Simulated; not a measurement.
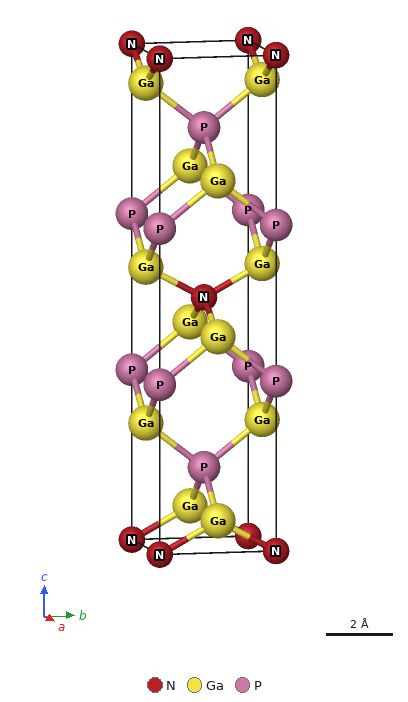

Figure 1. The input geometry (ball-and-stick view of the cell 2 times as large as that of the calculation, set on its symmetry axes, seen slightly off an axis). An atom can appear more than once, as a periodic image. Near neighbours in the periodic cell (some may lie outside the picture): N has 4 Ga at 2.07 Å; Ga has 2 N at 2.07 Å and 2 P at 2.31 Å; P has 4 Ga at 2.31 Å; Ga has 4 P at 2.31 Å.

## Ga$_{3}$P$_{2}$N: single-point calculation

Ga$_{3}$P$_{2}$N (I-4m2, 6 atoms in the cell), computed with DFT, r2SCAN, plane waves, PAW.

The structure was built on a prototype by a generator; it need not be a known phase. The run did not end well. The geometry comes from this level: r2SCAN.

### The input
```yaml
crystal:
  lattice:
    - [-1.8246747681, 1.8246747681, 7.6278373429]
    - [1.8246747681, -1.8246747681, 7.6278373429]
    - [1.8246747681, 1.8246747681, -7.6278373429]
  atoms:
    - { symbol: "N", position: [0.0, 0.0, 0.0] }
    - { symbol: Ga, position: [0.5644968171, 0.0644968171, 0.5] }
    - { symbol: P, position: [0.6574108638, 0.6574108638, 0.0] }
    - { symbol: Ga, position: [0.25, 0.75, 0.5] }
    - { symbol: P, position: [0.3425891362, 0.3425891362, 0.0] }
    - { symbol: Ga, position: [0.9355031829, 0.4355031829, 0.5] }
kpoints:
  mp_grid: { grid: [8, 8, 8] }
hamiltonian:
  xc: r2scan
scf:
  occupations: { method: fixed }
dielectric: {}
```

Machine: 4 threads of Arm Neoverse V2, 24 GiB of memory available, shared host.

Launched with:
```bash
dft run input.yaml --threads 4 --pin off --max-ram 6451MiB --backend cpu --events-out ev --progress --plain --runs-dir out
```

### Output
```
Engine: dft, aarch64-unknown-linux-gnu
Pseudopotentials: kind: paw
Pseudopotential: N, paw, valence charge 5, recommended cutoff 500 eV (meta_gga), N.paw
Pseudopotential: Ga, paw, valence charge 13, recommended cutoff 500 eV (meta_gga), Ga.paw
Pseudopotential: P, paw, valence charge 5, recommended cutoff 500 eV (meta_gga), P.paw
Functional definition: r2SCAN
  parameter k0 = 0.174
  parameter k1 = 0.065
  parameter a1 = 4.9479
  exchange = r2scan_x(k0 = k0, k1 = k1, a1 = a1)
  correlation = r2scan_c
Crystal: 6 atoms, lattice volume = 101.586 Å³
Basis set: ecut = 500 eV, 2599 PW (Γ), exchange–correlation on 240×240×240 points (64 copies of the dense FFT grid, shifted against one another)
Bands: 33, of which v1, the nominal top of the filled ones, is band 27 counted from 1 (26 counted from 0)
Symmetry: 8 space group operations
k-points: 150 of 512 (irreducible under 2 space group operations, time reversal used)
Non-local potential: N, projectors of the file, l = 0: 2, l = 1: 2, l = 2: 1
Non-local potential: Ga, projectors of the file, l = 0: 2, l = 1: 2, l = 2: 3, l = 3: 1
Non-local potential: P, projectors of the file, l = 0: 2, l = 1: 2, l = 2: 2
PAW form: soft (Blöchl's): semilocal exchange-correlation on the pseudo side does not see the compensation charge
PAW frozen core: N, regenerated for the run's functional (the file was generated under x = pbe(κ = 0.804, μ = 0.2195149727645171), c = pbe(β = 0.06672455060314922))
PAW frozen core: Ga, regenerated for the run's functional (the file was generated under x = pbe(κ = 0.804, μ = 0.2195149727645171), c = pbe(β = 0.06672455060314922))
PAW frozen core: P, regenerated for the run's functional (the file was generated under x = pbe(κ = 0.804, μ = 0.2195149727645171), c = pbe(β = 0.06672455060314922))
PAW one-centre angular grid: N, 302 points (default); XC on 160 Gauss nodes
PAW one-centre angular grid: Ga, 590 points (default); XC on 160 Gauss nodes
PAW one-centre angular grid: P, 302 points (default); XC on 160 Gauss nodes
Initial density: superposition of atomic densities (neutral atoms: chi_scale 0, normalization atom), corrected by the library's trained network
Initial wavefunctions: pseudopotential atomic-orbital guess
Functional: x = r2scan, c = r2scan; τ floored in thin density (d = 2e-4 eV/Å³)
SCF iter   1: F=—  HF=-13276.074524 eV  |F-HF|=—  |Δ(HF+E_count)|=         —  Δρ=9.50e-3  dr2=4.92e-2  dr2_τ=7.27e-2  ethr=1.77e-3  ⟨swp⟩=5.0  Hψ=18025  notcnv=0  defer=465
preconditioner: auto → Resta (q_TF=auto, 2.456 Å⁻¹)  ε∞=4.1  [insulator: Δε(μ)=0.546 eV  Ē_g=15.305 eV  n_scr=24 (ndim 8)  ℏωp=27.1 eV  f_vac=0.007  ε∞_Penn≈4.1]
SCF iter   2: F=—  HF=-13276.122872 eV  |F-HF|=—  |Δ(HF+E_count)|=   4.83e-2  Δρ=3.57e-3  dr2=7.86e-3  dr2_τ=2.43e-4  ethr=9.12e-5  ⟨swp⟩=3.0  Hψ=10805  notcnv=0  defer=600
SCF iter   3: F=—  HF=-13276.122440 eV  |F-HF|=—  |Δ(HF+E_count)|=   4.31e-4  Δρ=2.56e-3  dr2=3.17e-3  dr2_τ=8.28e-5  ethr=1.45e-5  ⟨swp⟩=2.0  Hψ=8906  notcnv=0  defer=600
SCF iter   4: F=—  HF=-13276.122633 eV  |F-HF|=—  |Δ(HF+E_count)|=   1.93e-4  Δρ=7.41e-4  dr2=8.08e-4  dr2_τ=9.49e-5  ethr=5.87e-6  ⟨swp⟩=2.6  Hψ=6955  notcnv=0  defer=600
SCF iter   5: F=—  HF=-13276.122530 eV  |F-HF|=—  |Δ(HF+E_count)|=   1.03e-4  Δρ=1.99e-4  dr2=3.02e-5  dr2_τ=4.55e-6  ethr=1.50e-6  ⟨swp⟩=2.0  Hψ=9046  notcnv=0  defer=597
SCF iter   6: F=—  HF=-13276.122543 eV  |F-HF|=—  |Δ(HF+E_count)|=   1.32e-5  Δρ=7.16e-5  dr2=7.26e-6  dr2_τ=4.52e-7  ethr=5.59e-8  ⟨swp⟩=3.3  Hψ=7976  notcnv=0  defer=594
SCF iter   7: F=—  HF=-13276.122545 eV  |F-HF|=—  |Δ(HF+E_count)|=   1.46e-6  Δρ=1.60e-5  dr2=3.40e-7  dr2_τ=7.08e-9  ethr=1.35e-8  ⟨swp⟩=2.0  Hψ=8692  notcnv=0  defer=591
SCF iter   8: F=—  HF=-13276.122567 eV  |F-HF|=—  |Δ(HF+E_count)|=   2.27e-5  Δρ=7.36e-6  dr2=3.83e-8  dr2_τ=1.34e-9  ethr=6.30e-10  ⟨swp⟩=2.0  Hψ=9002  notcnv=0  defer=578
SCF iter   9: F=—  HF=-13276.122567 eV  |F-HF|=—  |Δ(HF+E_count)|=   4.77e-9  Δρ=1.93e-6  dr2=3.51e-9  dr2_τ=1.26e-10  ethr=7.09e-11  ⟨swp⟩=2.0  Hψ=8803  notcnv=0  defer=570
SCF iter  10: F=—  HF=-13276.122567 eV  |F-HF|=—  |Δ(HF+E_count)|=   1.75e-9  Δρ=4.74e-7  dr2=2.37e-10  dr2_τ=9.34e-12  ethr=6.51e-12  ⟨swp⟩=2.6  Hψ=8322  notcnv=0  defer=558
SCF iter  11: F=-13276.122567 eV  HF=-13276.122567 eV  |F-HF|=2.55e-11  |Δ(HF+E_count)|=  9.46e-11  Δρ=1.90e-7  dr2=2.52e-11  dr2_τ=9.02e-13  ethr=1.00e-12  ⟨swp⟩=10.9  Hψ=22301  notcnv=0
SCF 1 converged in 11 iterations: F = -13276.122567 eV  dr2 = 2.52e-11
  greatest PAW one-centre occupation: 0.994 electrons in one spin orbital (limit 2), on the Ga atom at site 5 (counted from 0), in its partial waves of l = 2
```

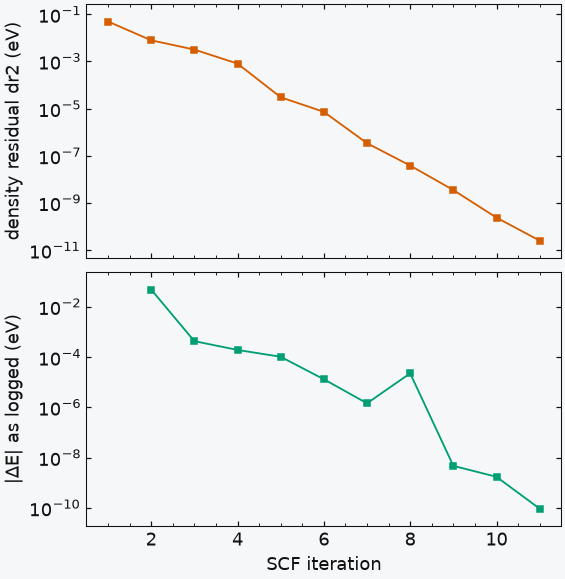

Figure 2. Convergence of the self-consistent field: density residual dr2 and size of the energy change against the SCF iteration. The run ended after 11 iterations.

```
NSCF: frozen V_eff on 28 k-points
DFPT response loops at Γ: preconditioner auto → Resta (q_TF=auto, 2.456 Å⁻¹)  ε∞=9.9 (no band partly filled); β = 1.00, the filter's whole step (`scf.mixing.beta` (0.50) is not read by the response loops at its default; to damp them type it under 1.00, their step now; it binds the ground state too); Broyden in place of MSR1
Step cancelled. What follows is not a result of the run: it is the report of the last solve that finished, which converged after 11 SCF iterations.
Free energy (F): -13276.122567 eV
Harris-Foulkes:  -13276.122567 eV  (|F-HF|=2.55e-11)
Internal energy: -13276.122567 eV  (E = F + TS)
E sigma→0 (E₀):  -13276.122567 eV
Fermi energy:    7.968103 eV
--- Per-component energies (eV) ---
  E_band       = -159.858246
  E_kinetic    = 616.223570
  E_local      = -6561.385975  (includes V_loc(G=0)·N_el)
  E_nonlocal   = 1397.280786
  E_hartree    = 3039.138062
  E_xc         = -363.490712
  E_vxc        = -392.940743  (∫ρ·V_xc dr)
  E_paw        = -7296.152167  (= ΣΔE_a)
  E_vpaw       = -1317.181238  (= ΣTr[D̂ρ^β])
  E_aug_tail   = -0.000105  (compensation charges beyond the density's cutoff)
  E_vtau       = 19.868967  (kinetic-family band-sum trace: ∫τ·v_τ [+ j·A + Jᵃ·Aᵃ] dr)
  E_ewald      = -4105.565569
  E_core_change = -2.170458  (= ΣΔE_core)
  E_smearing   = -0.000000  (= −TS)
  E_closure    = 0.000000  (closes the sum)
  Σ components = -13276.122567   (vs F -13276.122567, Δ=0.00e0)
--- Band table (eV; the first three rows and the last of 150) ---
  k-point 0: bands = ["-8.3171", "-7.2020", "-7.1676", "-7.1676", "-7.1116", "-7.0614", "-7.0598", "-7.0292", "-7.0292", "-6.9970", "-6.9970", "-6.9772", "-6.9310", "-6.9161", "-6.9150", "-6.6714", "-4.4345", "-3.4969", "1.8035", "3.4175", "4.4740", "4.4740", "6.0897", "6.0897", "7.5591", "7.9681", "7.9681", "8.5776", "10.7426", "11.0954", "11.7224", "12.2482", "13.2430"]
  k-point 1: bands = ["-8.2684", "-7.2204", "-7.2015", "-7.1405", "-7.1018", "-7.0794", "-7.0496", "-7.0242", "-7.0176", "-7.0059", "-7.0052", "-6.9704", "-6.9245", "-6.9201", "-6.9200", "-6.4924", "-4.2182", "-3.2564", "1.4761", "2.9153", "4.1761", "4.5526", "5.4556", "5.8896", "6.4910", "7.0672", "7.2926", "9.7322", "11.8093", "12.2936", "12.4558", "12.7438", "13.4608"]
  k-point 2: bands = ["-8.1704", "-7.2534", "-7.2459", "-7.0962", "-7.0959", "-7.0785", "-7.0358", "-7.0192", "-7.0067", "-6.9960", "-6.9923", "-6.9807", "-6.9342", "-6.9340", "-6.9087", "-6.0601", "-3.6122", "-2.6476", "1.0615", "1.9633", "3.5281", "3.6883", "4.3134", "5.7135", "5.7397", "6.0818", "6.3948", "10.8658", "11.3531", "11.7596", "12.1693", "13.8631", "14.0063"]
  k-point 149: bands = ["-8.3141", "-7.1754", "-7.1650", "-7.1650", "-7.1548", "-7.0795", "-7.0510", "-7.0429", "-7.0429", "-6.9858", "-6.9858", "-6.9764", "-6.9287", "-6.9230", "-6.9089", "-6.5640", "-4.9314", "-2.8398", "1.0168", "4.3776", "4.3776", "4.5217", "6.0593", "6.5699", "6.5699", "7.4480", "7.4480", "9.7541", "10.6564", "11.4151", "11.9075", "12.1842", "13.3627"]
End of that report.
Error: SIGTERM received: cancelled by the caller after 770 completed visits to k-points in the stopped stage of the field's basis
```

### Outcome

```csv
quantity,value
outcome,stopped at the time limit
space group (tolerance 0.01 Å),I-4m2 (119)
wall time,4.4 min (CPU time 17 min)
peak memory,5.3 GiB
```

The run was cut off by its time limit, so the output is incomplete.
